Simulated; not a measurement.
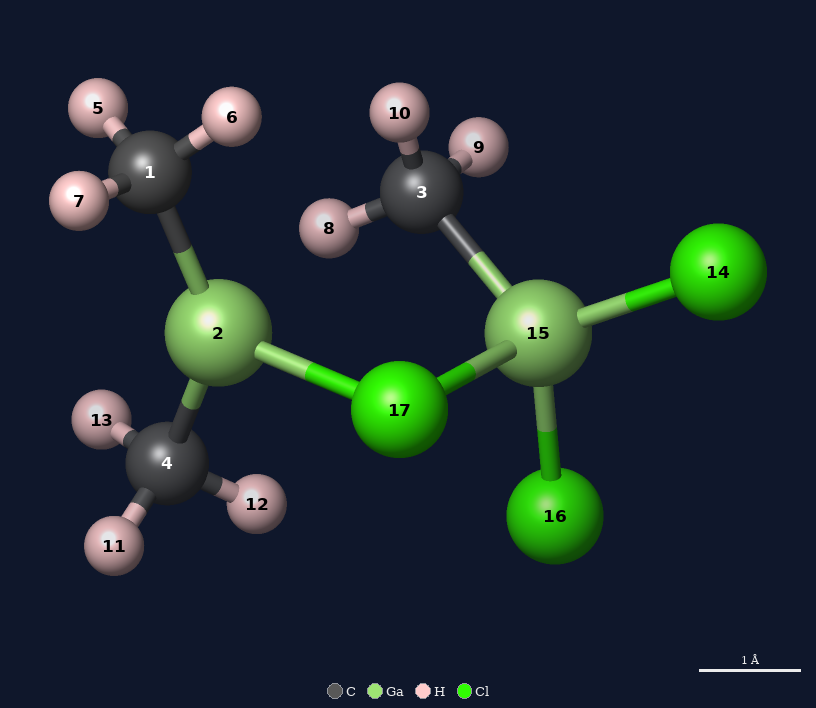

The computed structure is the end point of a PBE0-D4/def2-TZVP optimisation. No frequency run is at hand to confirm it as a minimum.

What are the angles C1–Ga2–C4, C1–Ga2–Cl17, Ga2–C1–H6, Ga2–C4–H11, C3–Ga15–Cl16, C3–Ga15–Cl17, C4–Ga2–Cl17, H8–C3–Ga15, H10–C3–Ga15, Cl14–Ga15–Cl16, Cl14–Ga15–Cl17, Cl16–Ga15–Cl17?

```
         angle  degrees
     C1–Ga2–C4    140.2
   C1–Ga2–Cl17    109.4
     Ga2–C1–H6    110.2
    Ga2–C4–H11    109.0
  C3–Ga15–Cl16    116.2
  C3–Ga15–Cl17    100.5
   C4–Ga2–Cl17    109.5
    H8–C3–Ga15    115.1
   H10–C3–Ga15    112.8
Cl14–Ga15–Cl16    115.2
Cl14–Ga15–Cl17    101.3
Cl16–Ga15–Cl17    101.1
```

The PBE0-D4/def2-TZVP relaxation behind this (17 atoms in its input) needed 14 s of wall time on one NVIDIA H100 GPU, with 11 threads of AMD EPYC 7R13. The host was shared with other jobs. The program was a development build.
